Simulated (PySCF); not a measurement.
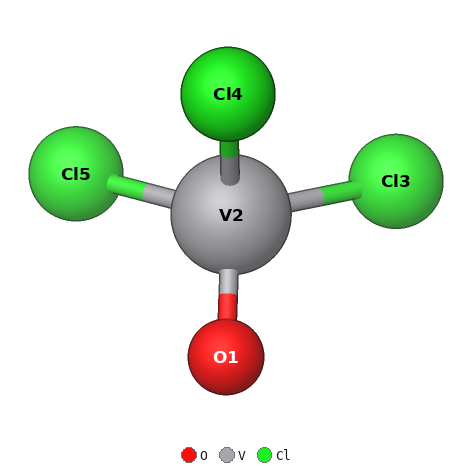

Charge 0, singlet. The geometry was computed by an optimisation with GFN2-xTB. No frequency run is at hand to confirm it as a minimum. Properties computed with delta-SCF UKS SCAN, pcX-2 on the ionised atom, pcseg-1 elsewhere, spin-free X2C (PySCF 2.14.0).

Give the core-electron binding energies (to vacuum; p and d levels without spin–orbit splitting) of O1 1s, Cl3 1s, Cl3 2p.

```json
{"atom": "O1", "level": "1s", "binding energy (eV)": "538.3"}
{"atom": "Cl3", "level": "1s", "binding energy (eV)": "2829.0"}
{"atom": "Cl3", "level": "2p", "binding energy (eV)": "207.0"}
```

The geometry is semi-empirical. Around V such bond lengths and angles can be off by a tenth of an ångström or more and by several degrees, and values that hang on the shape move with them.

The PySCF run behind this (5 atoms in its input) needed 29 s (wall time) on one thread (processor not recorded).
